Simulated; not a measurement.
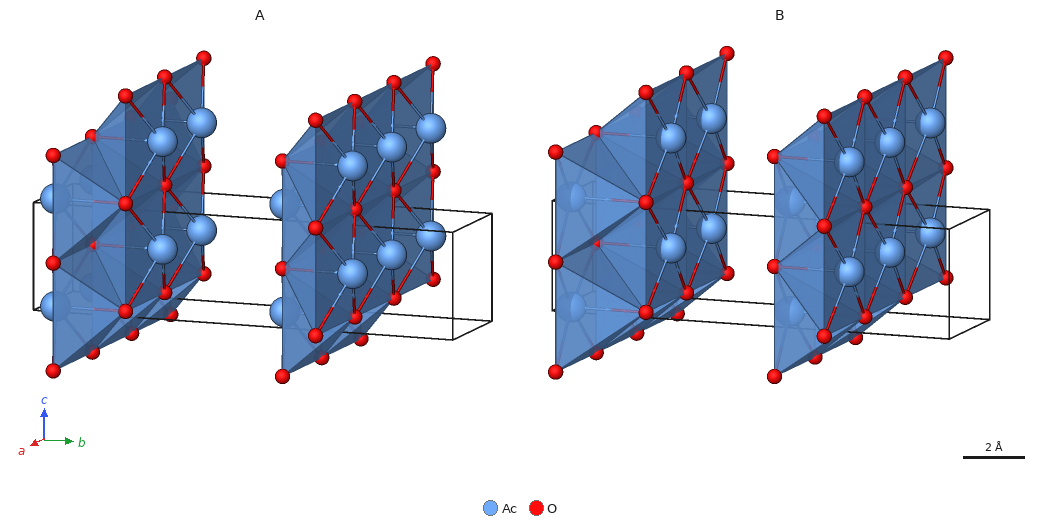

Two geometries of a crystal of AcO (built on the CrB type) (coarse preliminary run), drawn at one scale. One is the start of a relaxation, the other its converged end. A polyhedral model of the conventional cell (2 times the calculation's cell), repeated 2 × 1 × 2 with one cell outlined, seen slightly off an axis. Lengths and directions refer to the drawn axes.

Level of theory: DFT PBEsol, scalar-relativistic, plane waves, PAW. (plane-wave cutoff 600 eV; k-point mesh 6 × 6 × 6; occupations gaussian; smearing width 0.05 eV; no spin polarisation; cell relaxed at fixed volume; force threshold 0.04 eV/Å; at most 40 steps)

### Which of the two is the end point?

Structure A is the relaxed one. Case: volume 23.768 Å^3/atom. Over 6 accepted moves (8 points after the start) the energy falls by 0.459 eV per cell of the calculation. Largest force component: 0.23 eV/Å at the start, 0.021 eV/Å at the end. The pressure goes from −2.36 to −0.74 GPa. The line search rejected the trial step at point 1 of the run. The SCF was repeated once at an unchanged geometry on a basis and grid sized afresh for the cell, which shifted the energy by 0.1 meV per cell of the calculation at most. The largest moves relative to the cell, 0.38 Å, are those of O atoms. Largest moves by element: O 0.38 Å, Ac 0.06 Å. The drawn cell changes at constant volume: a 3.703 → 3.580 Å (−3.3 %), b 13.975 → 14.756 Å (+5.6 %), c 3.674 → 3.600 Å (−2.0 %). Some distances before and after: Ac–O 2.633 → 2.464 Å, Ac–Ac 3.703 → 3.580 Å, Ac–Ac 3.674 → 3.600 Å. Among the angles between lasting bonds that change: O–Ac–O 172.7° → 152.9°, Ac–O–Ac 172.7° → 152.9°, O–Ac–O 86.3° → 76.5°. The space group stays Cmcm (No. 63).

The PBEsol fixed-volume relaxation behind this (4 atoms in its input) needed 58 s of wall time on 4 threads (processor not recorded). The program was a development build.
